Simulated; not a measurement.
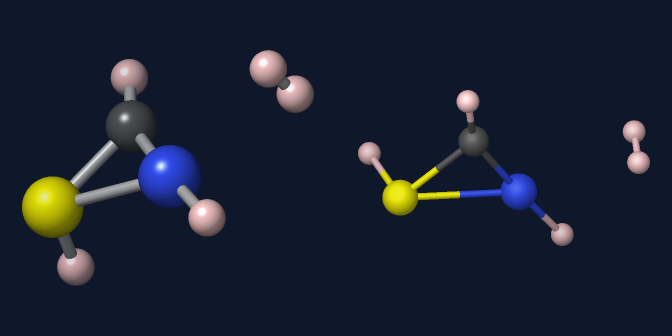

Source: calculation with the program.

Two views of one molecule. Colours: carbon dark grey, silicon blue, sulfur yellow, hydrogen pink.

Charge +1, singlet.

Give the formula.

Answer. CH₅SSi⁺, 8 atoms: 1 carbon, 5 hydrogen, 1 sulfur and 1 silicon. Judged by distances it falls into 2 fragments: CH3SSi, H2.

How many bonds of each kind are drawn?

Answer. 1 C–Si, 1 S–Si, 1 C–H, 1 S–H, 1 C–S, 1 Si–H, 1 H–H. Sticks follow a distance rule.

Cost: a run of the PBE0-D4/def2-TZVP calculation behind this (8 atoms in its input) took 32 s of wall time on 2 threads of Intel Xeon 6975P-C. The host was shared, and the program was a development build.
